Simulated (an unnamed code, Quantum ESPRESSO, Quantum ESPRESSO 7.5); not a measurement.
## germanene, 1 layer: simulated STM images

Wanted: constant-height and constant-current maps of germanene, 1 layer.

Calculated with Quantum ESPRESSO 7.5; plane-wave DFT, LDA, GBRV ultrasoft pseudopotentials (geometry and cross-check by the unnamed code with PAW datasets; geometry under PBE).

## 1. Set-up

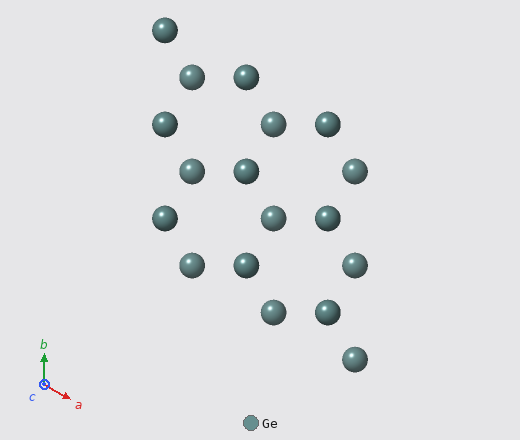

The starting structure, seen from above (germanium teal). 3×3×1 cells are drawn.

The cell holds 2 atoms: 2 Ge. Its edges and angles: a = 4.060 Å, b = 4.060 Å, c = 16.690 Å, α = 90.0°, β = 90.0°, γ = 120.0°. It derives from Ge. Vacuum lies along c.

## 2. Relaxation with the unnamed code

The geometry comes first, from a plane-wave PAW code, so that the later runs on this slab share one structure.

Contents of input.yaml:

```yaml
crystal:
  lattice:
    - [4.06, 0.0, 0.0]
    - [-2.03, 3.5160631394, 0.0]
    - [0.0, 0.0, 16.69]
  atoms:
    - { symbol: Ge, position: [0.6666666667, 0.3333333333, 0.4793289395] }
    - { symbol: Ge, position: [0.3333333333, 0.6666666667, 0.5206710605] }
kpoints:
  mp_grid: { grid: [12, 12, 1] }
hamiltonian:
  xc: pbe
scf:
  occupations: { method: fermi_dirac, width: 0.05 }
  convergence: { dr2_threshold: 1.0e-08 }
relax:
  f_tol: 0.02
output:
  write_potential: true
  write_density: true
  volumetric_format: npy
```

Command:

```console
> dft run input.yaml --threads 2 --pin off --max-ram 4096MiB --backend cpu --events-out ev --progress --plain --runs-dir out
```

Numbers of over 12 decimals in the logs are rounded to 6 here.

The program printed:

```text
Engine: dft, x86_64-unknown-linux-gnu
Pseudopotentials: kind: paw
Pseudopotential: Ge, paw, valence charge 14, recommended cutoff 420 eV (normal), Ge.paw
Functional definition: PBE
  parameter kappa = 0.804
  parameter beta = 0.066725
  exchange = pbe_x(kappa = kappa, mu = beta*pi^2/3)
  correlation = pbe_c(beta = beta)
Crystal: 2 atoms, lattice volume = 238.253 Å³
Basis set: ecut = 420 eV, 4651 PW (Γ), exchange–correlation on 60×60×240 points (8 copies of the dense FFT grid, shifted against one another)
Bands: 18, of which v1, the nominal top of the filled ones, is band 14 counted from 1 (13 counted from 0)
Symmetry: 12 space group operations
Space group: P-3m1 (ITA 164), of the structure as read, at distance tolerance 6.2e-5 Å
k-points: 19 of 144
Non-local potential: Ge, projectors of the file, l = 0: 2, l = 1: 2, l = 2: 3, l = 3: 1
PAW form: soft (Blöchl's): semilocal exchange-correlation on the pseudo side does not see the compensation charge
PAW one-centre angular grid: Ge, 590 points (default); XC on 64 Gauss nodes
Initial density: superposition of atomic densities (neutral atoms: chi_scale 0, normalization atom), corrected by the library's trained network
Initial wavefunctions: pseudopotential atomic-orbital guess
Functional: x = pbe(κ = 0.804, μ = 0.219515), c = pbe(β = 0.066725)
SCF iter   1: F=—  HF=-8589.010307 eV  |F-HF|=—  |Δ(HF+E_count)|=         —  Δρ=1.01e-3  dr2=3.52e-3  ethr=1.77e-3  ⟨swp⟩=6.4  Hψ=1757  notcnv=0
preconditioner: auto → LDOS  [metal: Δε(μ)=0.467 eV  Ē_g=22.308 eV  σ=0.050 eV  W_gap=0.50  n_scr=28 (ndim 8)  ℏωp=12.7 eV  f_vac=0.727  D(μ)=0.28/eV (n_scr^D=2)  β→1.0]
SCF iter   2: F=—  HF=-8589.010189 eV  |F-HF|=—  |Δ(HF+E_count)|=   1.18e-4  Δρ=4.82e-4  dr2=4.16e-4  ethr=1.26e-5  ⟨swp⟩=2.1  Hψ=837  notcnv=0
SCF iter   3: F=—  HF=-8589.010057 eV  |F-HF|=—  |Δ(HF+E_count)|=   1.32e-4  Δρ=1.24e-4  dr2=3.97e-5  ethr=1.49e-6  ⟨swp⟩=2.0  Hψ=645  notcnv=0
SCF iter   4: F=—  HF=-8589.010018 eV  |F-HF|=—  |Δ(HF+E_count)|=   3.89e-5  Δρ=3.40e-5  dr2=2.62e-6  ethr=1.42e-7  ⟨swp⟩=2.0  Hψ=610  notcnv=0
SCF iter   5: F=—  HF=-8589.010023 eV  |F-HF|=—  |Δ(HF+E_count)|=   5.66e-6  Δρ=6.27e-6  dr2=9.20e-8  ethr=9.37e-9  ⟨swp⟩=2.0  Hψ=609  notcnv=0
SCF iter   6: F=-8589.010024 eV  HF=-8589.010024 eV  |F-HF|=2.74e-8  |Δ(HF+E_count)|=   1.95e-7  Δρ=1.88e-6  dr2=7.06e-9  ethr=3.57e-11  ⟨swp⟩=8.9  Hψ=1958  notcnv=0
SCF 1 converged in 6 iterations: F = -8589.010024 eV  dr2 = 7.06e-9
  greatest PAW one-centre occupation: 0.998 electrons in one spin orbital (limit 2), on the Ge atom at site 1 (counted from 0), in its partial waves of l = 2
relax step   1: F+E_penalty+E_count = -8589.01002363 eV  Δ(F+E_penalty+E_count) = +0.000e0 eV  max|allowed force component| = 6.437e-2 eV/Å  Δτ_max = 0.0000 Å  (6 SCF iters, accepted)
Initial density: handed on by an earlier stage of this run
Initial wavefunctions: those handed on with the density
iter 1 solved again at ethr=3.50e-7 eV; its pass at ethr=3.10e-3 eV (dr2=9.80e-5 eV) is discarded
SCF iter   1: F=—  HF=-8589.010588 eV  |F-HF|=—  |Δ(HF+E_count)|=         —  Δρ=2.26e-4  dr2=9.35e-5  ethr=3.50e-7  ⟨swp⟩=2.0  Hψ=1283  notcnv=0
preconditioner: auto → LDOS  [insulator: Δε(μ)=0.510 eV  Ē_g=22.357 eV  σ=0.050 eV  W_gap=0.50  n_scr=28 (ndim 8)  ℏωp=12.7 eV  f_vac=0.726  D(μ)=0.28/eV (n_scr^D=2)  ε∞_Penn≈1.3  β→1.0]
SCF iter   2: F=—  HF=-8589.010555 eV  |F-HF|=—  |Δ(HF+E_count)|=   3.30e-5  Δρ=3.88e-5  dr2=6.50e-6  ethr=3.34e-7  ⟨swp⟩=2.0  Hψ=419  notcnv=0
SCF iter   3: F=—  HF=-8589.010561 eV  |F-HF|=—  |Δ(HF+E_count)|=   6.12e-6  Δρ=1.10e-5  dr2=4.57e-7  ethr=2.32e-8  ⟨swp⟩=2.9  Hψ=613  notcnv=0
SCF iter   4: F=—  HF=-8589.010561 eV  |F-HF|=—  |Δ(HF+E_count)|=   1.89e-7  Δρ=3.33e-6  dr2=1.47e-8  ethr=1.63e-9  ⟨swp⟩=2.0  Hψ=610  notcnv=0
SCF iter   5: F=-8589.010561 eV  HF=-8589.010561 eV  |F-HF|=8.04e-9  |Δ(HF+E_count)|=   5.35e-9  Δρ=8.60e-7  dr2=1.46e-9  ethr=3.57e-11  ⟨swp⟩=7.9  Hψ=2039  notcnv=0
SCF 2 converged in 5 iterations: F = -8589.010561 eV  dr2 = 1.46e-9
relax step   2: F+E_penalty+E_count = -8589.01056125 eV  Δ(F+E_penalty+E_count) = -5.376e-4 eV  max|allowed force component| = 5.867e-5 eV/Å  Δτ_max = 0.0084 Å  (5 SCF iters, accepted)
NSCF: frozen V_eff on 19 k-points
the band table was solved once a step of the walk had ended and its energy, with any forces and stress, was formed, with the checks that follow a solve (2269 applications of the Hamiltonian). They found nothing against the state; the energy, forces and stress were not computed again (output.eigenvalues in the input reference)
WARN: The input density's exchange-correlation potential varies sharply where the density is thin. Do not read a vacuum level from v_tot or v_xc, or from such a field of the output density. On a cell that repeats whose density bears no net charge and no dipole along the vacuum's axis use v_es (v_loc + v_h of the components); under efield.dipole_correction with no amplitude use v_es + v_field, which holds any external [...]
SCF converged after 5 iterations
Free energy (F): -8589.010561 eV
Harris-Foulkes:  -8589.010561 eV  (|F-HF|=8.04e-9)
Internal energy: -8589.008623 eV  (E = F + TS)
E sigma→0 (E₀):  -8589.009592 eV
Entropy (-TS):   -0.001938 eV (-0.969 meV/atom)
Fermi energy:    -2.039044 eV
--- Per-component energies (eV) ---
  E_band       = -584.203733
  E_kinetic    = 219.767960
  E_local      = -15485.626959  (includes V_loc(G=0)·N_el)
  E_nonlocal   = 834.114282
  E_hartree    = 7297.223974
  E_xc         = -149.339745
  E_vxc        = -126.559068  (∫ρ·V_xc dr)
  E_paw        = -4036.689692  (= ΣΔE_a)
  E_vpaw       = -620.351457  (= ΣTr[D̂ρ^β])
  E_aug_tail   = 0.000632  (compensation charges beyond the density's cutoff)
  E_ewald      = 2731.540925
  E_smearing   = -0.001938  (= −TS)
  E_closure    = 0.000000  (closes the sum)
  Σ components = -8589.010561   (vs F -8589.010561, Δ=0.00e0)
--- Forces (eV/Å), atoms counted from 1 ---
  atom   1  Ge     0.00000000     0.00000000     0.00005867
  atom   2  Ge     0.00000000     0.00000000    -0.00005867
  max |Σ_I F_I| component: 0.00e0 eV/Å
--- Band table (eV; the first three rows and the last of 19) ---
  k-point 0: bands = [... 10 lower, -13.2639, -5.5492, -2.5548, -2.5548, -1.6703, 0.2982, 1.7710, 1.7710]
  k-point 1: bands = [... 10 lower, -13.1892, -5.6188, -3.4105, -2.7092, -0.7934, 0.3316, 1.6745, 2.0555]
  k-point 2: bands = [... 10 lower, -12.9665, -6.0554, -4.1110, -3.0653, -0.1631, 0.3837, 1.9132, 2.6143]
  k-point 18: bands = [... 10 lower, -10.2723, -10.2723, -5.7423, -2.0390, -2.0390, 2.3793, 4.0709, 4.0709]
--- Relaxed structure (2 steps of the walk, 2 accepted, 0 SCFs on fresh bases) ---
  F+E_penalty+E_count = -8589.01056125 eV   max|allowed force component| = 5.867e-5 eV/Å
  atoms:
    - { symbol: Ge, position: [0.666667, 0.333333, 0.479832] }
    - { symbol: Ge, position: [0.333333, 0.666667, 0.520168] }
```

Run time: 3.9 s. Hardware: 2 threads of Intel Xeon Platinum 8488C (Sapphire Rapids), shared host; peak memory 0.54 GiB; 6.4 s of CPU time.

Relaxation path:

| step | energy less that of the first step (eV) | largest force component (eV/Å) |
| --- | --- | --- |
| 1 | 0.0000 | 0.0644 |
| 2 | -0.0005 | 0.0001 |

Forces are held to the 12 operations that the run works with; a distortion that breaks them can't arise in this run.

Final coordinates:

```
Ge
1.0
     4.06000    0.00000    0.00000
    -2.03000    3.51606    0.00000
     0.00000    0.00000   16.69000
Ge
2
Direct
  0.66667 0.33333 0.47983
  0.33333 0.66667 0.52017
```

This step gave:

```
free energy             : -8589.0106 eV
energy at zero smearing : -8589.0096 eV
smearing term TS        : 0.001938 eV
Fermi energy            : -2.039 eV
symmetry operations     : 12
```

## 3. Self-consistent run

Both faces are alike, so no dipole correction is needed.

Level of this step: plane-wave DFT, LDA, GBRV ultrasoft pseudopotentials (Quantum ESPRESSO 7.5).

Contents of scf.in:

```
&control
  prefix = 'scf'
  outdir = './out'
  pseudo_dir = './pseudo'
  calculation = 'scf'
  tprnfor = .true.
/
&system
  ibrav = 0
  nat = 2
  ntyp = 1
  ecutwfc = 40
  ecutrho = 200
  occupations = 'smearing'
  smearing = 'gaussian'
  degauss = 0.01
/
&electrons
  conv_thr = 1e-07
  mixing_beta = 0.4
  electron_maxstep = 120
  mixing_mode = 'local-TF'
/
ATOMIC_SPECIES
  Ge  72.6300  ge_lda_v1.4.uspp.F.UPF
CELL_PARAMETERS angstrom
  4.06000000002031 0.00000000000000 0.00000000000000
  -2.03000000001016 3.51606313938241 0.00000000000000
  0.00000000000000 0.00000000000000 16.69000000000000
ATOMIC_POSITIONS crystal
  Ge  0.666666666667 0.333333333333 0.479832091835
  Ge  0.333333333333 0.666666666667 0.520167908165
K_POINTS automatic
  12 12 1 0 0 0
```

Command:

```console
> OMP_NUM_THREADS=1 mpirun -n 2 pw.x -nk 2 -in scf.in > scf.out
```

The program printed:

```text
Program PWSCF v.7.5 starts
[citation notice left out]

     Parallel version (MPI & OpenMP), running on       2 processor cores
     Number of MPI processes:                 2
     Threads/MPI process:                     1

     MPI processes distributed on     1 nodes
[...]
Current dimensions of program PWSCF are:
     Max number of different atomic species (ntypx) = 10
     Max number of k-points (npk) =  40000
     Max angular momentum in pseudopotentials (lmaxx) =  4
     Message from routine setup:
     using ibrav=0 with symmetry is DISCOURAGED, use correct ibrav instead

     K-points division:     npool     =       2
     Subspace diagonalization in iterative solution of the eigenvalue problem:
     a serial algorithm will be used

     G-vector sticks info
     --------------------
     sticks:   dense  smooth     PW     G-vecs:    dense   smooth      PW
     Sum         817     649    199                76845    55087    8883

     Using Slab Decomposition

     bravais-lattice index     =            0
     lattice parameter (alat)  =       7.6723  a.u.
     unit-cell volume          =    1607.8134 (a.u.)^3
     number of atoms/cell      =            2
     number of atomic types    =            1
     number of electrons       =        28.00
     number of Kohn-Sham states=           18
     kinetic-energy cutoff     =      40.0000  Ry
     charge density cutoff     =     200.0000  Ry
     scf convergence threshold =      1.0E-07
     mixing beta               =       0.4000
     number of iterations used =            8  local-TF  mixing
     Exchange-correlation=  SLA  PZ   NOGX NOGC
                           (   1   1   0   0   0   0   0)

     celldm(1)=   7.672288  celldm(2)=   0.000000  celldm(3)=   0.000000
     celldm(4)=   0.000000  celldm(5)=   0.000000  celldm(6)=   0.000000

     crystal axes: (cart. coord. in units of alat)
               a(1) = (   1.000000   0.000000   0.000000 )
               a(2) = (  -0.500000   0.866025   0.000000 )
               a(3) = (   0.000000   0.000000   4.110837 )

     reciprocal axes: (cart. coord. in units 2 pi/alat)
               b(1) = (  1.000000  0.577350 -0.000000 )
               b(2) = (  0.000000  1.154701  0.000000 )
               b(3) = (  0.000000 -0.000000  0.243259 )

     PseudoPot. # 1 for Ge read from file:
     ./pseudo/ge_lda_v1.4.uspp.F.UPF
     Pseudo is Ultrasoft + core correction, Zval = 14.0
     Generated by new atomic code, or converted to UPF format
     Using radial grid of  873 points,  6 beta functions with:
                l(1) =   0
                l(2) =   0
                l(3) =   1
                l(4) =   1
                l(5) =   2
                l(6) =   2
     Q(r) pseudized with  8 coefficients,  rinner =    1.400   1.400   1.400
                                                       1.400   1.400

     atomic species   valence    mass     pseudopotential
     Ge               14.00    72.63000     Ge( 1.00)

     12 Sym. Ops., with inversion, found

   Cartesian axes

     site n.     atom                  positions (alat units)
         1        Ge     tau(   1) = (   0.5000000   0.2886751   1.9725117  )
         2        Ge     tau(   2) = (  -0.0000000   0.5773503   2.1383257  )

     number of k points=    19  Gaussian smearing, width (Ry)=  0.0100
                       cart. coord. in units 2pi/alat
        k(    1) = (   0.0000000   0.0000000   0.0000000), wk =   0.0138889
        k(    2) = (   0.0000000   0.0962250   0.0000000), wk =   0.0833333
        k(    3) = (   0.0000000   0.1924501   0.0000000), wk =   0.0833333
        k(    4) = (   0.0000000   0.2886751   0.0000000), wk =   0.0833333
        k(    5) = (   0.0000000   0.3849002   0.0000000), wk =   0.0833333
        k(    6) = (   0.0000000   0.4811252   0.0000000), wk =   0.0833333
        k(    7) = (   0.0000000  -0.5773503   0.0000000), wk =   0.0416667
        k(    8) = (   0.0833333   0.1443376   0.0000000), wk =   0.0833333
        k(    9) = (   0.0833333   0.2405626   0.0000000), wk =   0.1666667
        k(   10) = (   0.0833333   0.3367877   0.0000000), wk =   0.1666667
[...]
k(   19) = (   0.3333333   0.5773503   0.0000000), wk =   0.0277778

     Dense  grid:    76845 G-vectors     FFT dimensions: (  36,  36, 144)

     Smooth grid:    55087 G-vectors     FFT dimensions: (  32,  32, 128)

     Initial potential from superposition of free atoms

     starting charge      27.9986, renormalised to      28.0000

     negative rho (up, down):  2.873E-04 0.000E+00
     Starting wfcs are   18 randomized atomic wfcs

     Self-consistent Calculation

     iteration #  1     ecut=    40.00 Ry     beta= 0.40
     Davidson diagonalization with overlap
     ethr =  1.00E-02,  avg # of iterations =  3.8

     Threshold (ethr) on eigenvalues was too large:
     Diagonalizing with lowered threshold

     Davidson diagonalization with overlap
     ethr =  1.20E-04,  avg # of iterations =  3.3

     negative rho (up, down):  3.646E-07 0.000E+00

     total energy              =    -426.08418055 Ry
     estimated scf accuracy    <       0.03678498 Ry

     iteration #  2     ecut=    40.00 Ry     beta= 0.40
[...]
total energy              =    -426.07545597 Ry
     estimated scf accuracy    <       0.02103538 Ry

     iteration #  3     ecut=    40.00 Ry     beta= 0.40
[...]
total energy              =    -426.07657582 Ry
     estimated scf accuracy    <       0.00232020 Ry

     iteration #  4     ecut=    40.00 Ry     beta= 0.40
[...]
total energy              =    -426.07652698 Ry
     estimated scf accuracy    <       0.00116572 Ry

     iteration #  5     ecut=    40.00 Ry     beta= 0.40
[...]
total energy              =    -426.07613724 Ry
     estimated scf accuracy    <       0.00084927 Ry

     iteration #  6     ecut=    40.00 Ry     beta= 0.40
[...]
negative rho (up, down):  1.399E-04 0.000E+00

[...]
total energy              =    -426.07622594 Ry
     estimated scf accuracy    <       0.00017631 Ry

     iteration #  7     ecut=    40.00 Ry     beta= 0.40
[...]
negative rho (up, down):  1.644E-03 0.000E+00

[...]
total energy              =    -426.07632629 Ry
     estimated scf accuracy    <       0.00008991 Ry

     iteration #  8     ecut=    40.00 Ry     beta= 0.40
[...]
negative rho (up, down):  1.672E-04 0.000E+00

[...]
total energy              =    -426.07633852 Ry
     estimated scf accuracy    <       0.00000760 Ry

     iteration #  9     ecut=    40.00 Ry     beta= 0.40
[...]
negative rho (up, down):  7.521E-05 0.000E+00

[...]
total energy              =    -426.07633941 Ry
     estimated scf accuracy    <       0.00000144 Ry

     iteration # 10     ecut=    40.00 Ry     beta= 0.40
[...]
negative rho (up, down):  6.148E-05 0.000E+00

[...]
End of self-consistent calculation

          k = 0.0000 0.0000 0.0000 (  6957 PWs)   bands (ev):

   -26.9434 -26.9434 -26.8901 -26.8901 -26.8761 -26.8051 -26.7182 -26.7182
   -26.6912 -26.6912 -13.5990  -5.8814  -2.8358  -2.8358  -2.0983   0.0217
     1.4655   1.4655

          k = 0.0000 0.0962 0.0000 (  6893 PWs)   bands (ev):

   -26.9468 -26.9467 -26.8917 -26.8858 -26.8721 -26.8022 -26.7262 -26.7260
   -26.6854 -26.6834 -13.5244  -5.9584  -3.7204  -2.9904  -1.1845   0.0538
     1.3556   1.7493

          k = 0.0000 0.1925 0.0000 (  6877 PWs)   bands (ev):

   -26.9538 -26.9532 -26.8973 -26.8763 -26.8632 -26.7941 -26.7396 -26.7391
   -26.6771 -26.6702 -13.3021  -6.4103  -4.4046  -3.3467  -0.5411   0.0986
     1.5762   2.4957

          k = 0.0000 0.2887 0.0000 (  6853 PWs)   bands (ev):

   -26.9607 -26.9579 -26.9060 -26.8665 -26.8560 -26.7831 -26.7517 -26.7485
   -26.6723 -26.6579 -12.9390  -7.3578  -4.4177  -3.7364  -0.6980   0.0259
     2.0811   2.9189

          k = 0.0000 0.3849 0.0000 (  6830 PWs)   bands (ev):

   -26.9658 -26.9588 -26.9161 -26.8592 -26.8537 -26.7749 -26.7605 -26.7481
   -26.6719 -26.6483 -12.4541  -8.4186  -4.1016  -4.0587  -1.0678  -0.3004
     2.3262   3.4661

          k = 0.0000 0.4811 0.0000 (  6872 PWs)   bands (ev):

   -26.9688 -26.9563 -26.9258 -26.8552 -26.8544 -26.7727 -26.7653 -26.7398
   -26.6745 -26.6421 -11.9147  -9.3381  -4.2658  -3.7016  -1.4411  -0.6831
     2.7660   4.0132

[...]
the Fermi energy is    -2.3275 ev

!    total energy              =    -426.07633965 Ry
     estimated scf accuracy    <       0.00000009 Ry
     smearing contrib. (-TS)   =      -0.00015901 Ry
     internal energy E=F+TS    =    -426.07618064 Ry

     The total energy is F=E-TS. E is the sum of the following terms:
     one-electron contribution =   -1054.89981190 Ry
     hartree contribution      =     542.38850483 Ry
     xc contribution           =    -114.32942854 Ry
     ewald contribution        =     200.76455498 Ry

     convergence has been achieved in  10 iterations

     negative rho (up, down):  6.148E-05 0.000E+00

     Forces acting on atoms (cartesian axes, Ry/au):

     atom    1 type  1   force =     0.00000000    0.00000000    0.00965098
     atom    2 type  1   force =     0.00000000    0.00000000   -0.00965098

     Total force =     0.013649     Total SCF correction =     0.000465

[...]
=------------------------------------------------------------------------------=
   JOB DONE.
=------------------------------------------------------------------------------=
```

Hardware: 2 MPI ranks.

Read from the output:

```
free energy             : -5797.0639 eV
energy at zero smearing : -5797.0628 eV
Fermi energy            : -2.328 eV
```

(Part 1 of 3 ends here.)

[Logs are printed without paths, hosts, clocks, repeated set-up lines and the standing remarks that a program may print on its own settings, such as how far it seeks lower states.]

[Hosts, paths, dates, database ids (printed as entryN), source tags and the programs' standing remarks are cut or masked in the printed files.]

[Maps of the electrostatic potential energy from the unnamed code leave out the sawtooth potential of an applied field or a dipole correction, so their vacuum need not be flat; planar profiles and work functions include it.]
